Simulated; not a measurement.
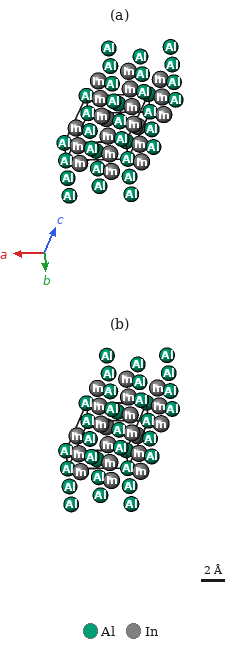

The structure of solid AlIn (a generated structure, set up in C2/m) before (top) and after (bottom) a relaxation, at one scale.

Style: spheres-only. Shown: the conventional cell (2 times the calculation's cell), repeated 1 × 3 × 2 with one cell outlined, from a free direction. Lengths and directions refer to the drawn axes.

Case: cell and atoms relaxed tightly for response.

Level of theory: DFT PBEsol, scalar-relativistic, plane waves, PAW. Set-up: plane-wave cutoff 420 eV; k-point mesh 16 × 16 × 8; occupations fermi dirac; smearing width 0.15 eV; no spin polarisation; cell and atoms relaxed; force threshold 0.001 eV/Å; at most 60 steps.

Summarise the run.

Answer. Over 9 accepted moves (14 points after the start) the energy falls by 0.4 meV per atom. All forces vanish by symmetry, so only the cell relaxes. The pressure goes from 0.09 to 0.00 GPa. The line search rejected the trial steps at points 7, 8, 10 of the run. The SCF was repeated twice at an unchanged geometry on a basis and grid sized afresh for the cell, which shifted the energy by less than 0.05 meV per atom at most. The atoms keep their places relative to the cell (all moves are under 0.005 Å). Cell: a 5.580 → 5.420 Å (−2.9 %), b 3.107 → 3.153 Å (+1.5 %), c 5.282 → 5.259 Å (−0.4 %), β 112.3° → 109.2°. Volume +0.1 %. Near-neighbour distances that change, for instance: Al–In 3.029 → 3.093 Å, In–In 3.193 → 3.135 Å, In–In 3.107 → 3.153 Å. Bond angles that change, for instance: In–Al–In 63.2° → 61.2°, In–Al–In 116.8° → 118.8°. The space group stays C2/m (No. 12).

The PBEsol cell relaxation behind this (2 atoms in its input) took 2.5 min (wall time) on one thread (processor not recorded). The program was a development build.
